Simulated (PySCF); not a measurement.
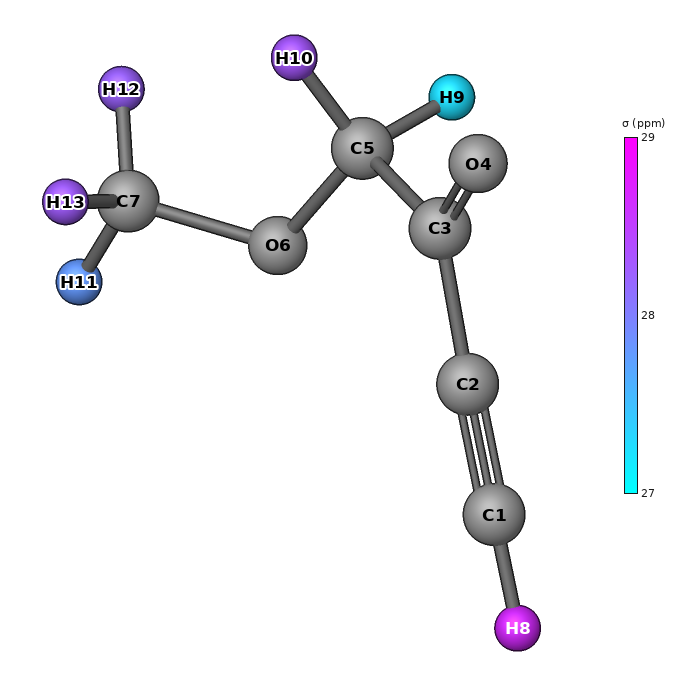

Atoms are coloured by their isotropic NMR shieldings (H only, the others grey). Geometry: an image of a reaction path computed with GFN2-xTB, not a minimum. Level of theory: GIAO PBE0/pcSseg-1 NMR shielding, non-relativistic, gas phase (PySCF 2.14.0).

List the isotropic NMR shieldings of the H atoms.

| atom | σ (ppm) |
| --- | --- |
| H8 | 28.67 |
| H9 | 27.25 |
| H10 | 28.31 |
| H11 | 27.79 |
| H12 | 28.22 |
| H13 | 28.27 |

Timing: the PBE0/pcSseg-1 NMR shielding run behind this (13 atoms in its input) took 17 s of wall time on one thread of Intel Xeon Platinum 8259CL, with a peak memory of 0.74 GiB. The host was shared with other jobs.
